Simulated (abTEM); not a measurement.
# Intensity of 100 against tilt in TiAs

TiAs, hexagonal, space group P6₃/mmc (No. 194), with a = 3.663 Å and c = 6.124 Å. A beam of 200 keV electrons is tilted in steps through the Bragg condition of 100 (1.0 on the axis, a tilt of 3.95 mrad), in a multislice simulation (abTEM) with the atoms at rest. It is also turned 55 mrad off the zone axis [001], so that at the Bragg condition 81 % or more of the intensity stays in the row of reflections through the direct beam and 100.

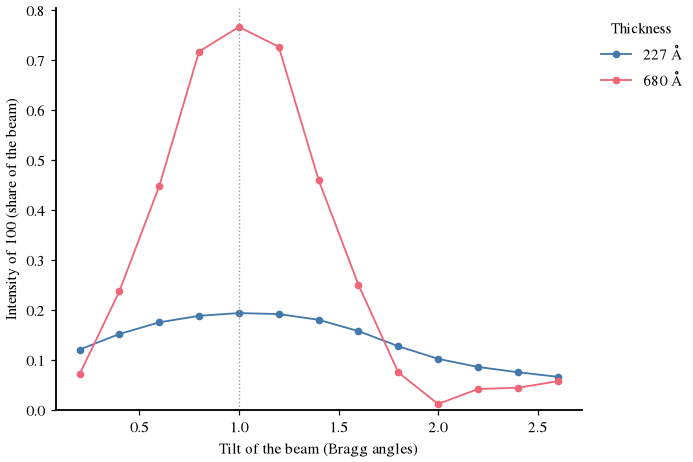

Behind 227 Å the curve is a single broad hump of 19 %. Behind 680 Å the highest value shown is 77 %, at the Bragg condition.

Cost of the run (abTEM, rocking curves, TiAs): 30 s of wall time on 1 thread of Arm Neoverse V2, shared host.
